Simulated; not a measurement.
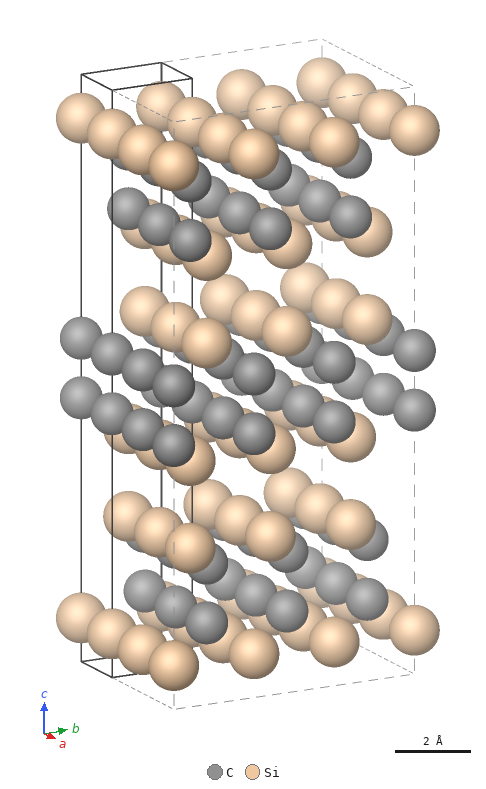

This spheres-only model is shown slightly off an axis. Solid lines give the conventional unit cell, repeated here 3×3×1 times.

SiC, space group R-3m (No. 166), a = 3.08 Å, b = 3.08 Å, c = 15.96 Å, α = 90.00°, β = 90.00°, γ = 120.00°.

Setup: difference of finished runs, DFT, r2SCAN, plane waves, PAW; wavefunction cutoff 500 eV.

Question: What does the calculation say: metal or gapped?

Answer: A semiconductor at this level, with a gap of 0.69 eV.

It goes back to a structure type filled with these elements by a generator (whether the compound takes this form wasn't checked). Earlier steps of the study may have refined or changed the cell and positions. It was run through an electronic-structure code as a DFT input.
